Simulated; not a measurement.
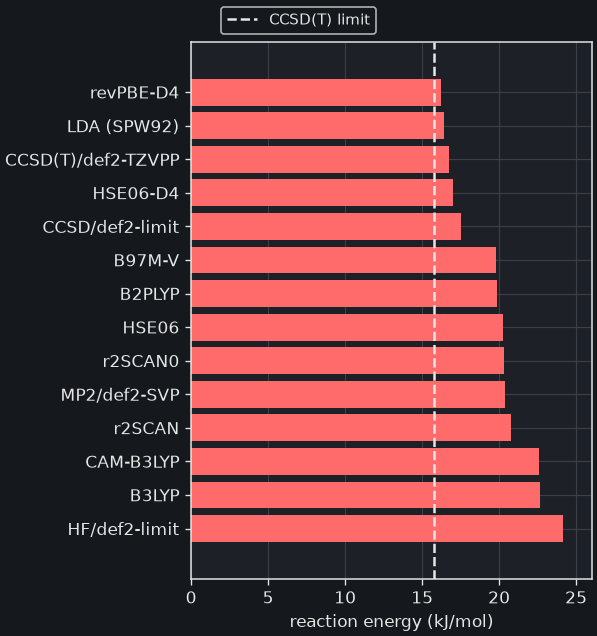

Electronic reaction energy of BH₃S₂ (SBS) + AlH₃S ([AlH2][SH]) → AlBH₄S₂ ([AlH2][S]BS) + H₂S (S) (SMILES in brackets) at several levels (functionals in def2-TZVPP unless a basis is named), isolated molecules at PBE0-D4 triple-zeta geometries, minima by their frequencies, no zero-point or thermal terms. The line is frozen-core CCSD(T) at the basis limit (MP2 extrapolated from triple and quadruple zeta, plus CCSD(T) less MP2 in a smaller set). B2PLYP holds a correlation term that converges slowly with the basis, so part of the distance to the limit is basis error. No dispersion term is added to B2PLYP, HSE06, r2SCAN0, r2SCAN, CAM-B3LYP and B3LYP. The distance of CCSD(T)/def2-TZVPP and MP2/def2-SVP to the limit includes basis error.

> What do zero-point energy and temperature add?

Zero-point change −3.2 kJ/mol; at 298.15 K and 1 bar the CCSD(T) limit plus thermal terms gives an enthalpy of reaction of 15.3 and a free energy of 17.4 kJ/mol (harmonic PBE0-D4 modes, ideal gas).

> What range do the values span, the line included?

From 15.8 kJ/mol (CCSD(T) limit) to 24.1 kJ/mol (HF/def2-limit).

Caveats: one conformer of each flexible molecule.
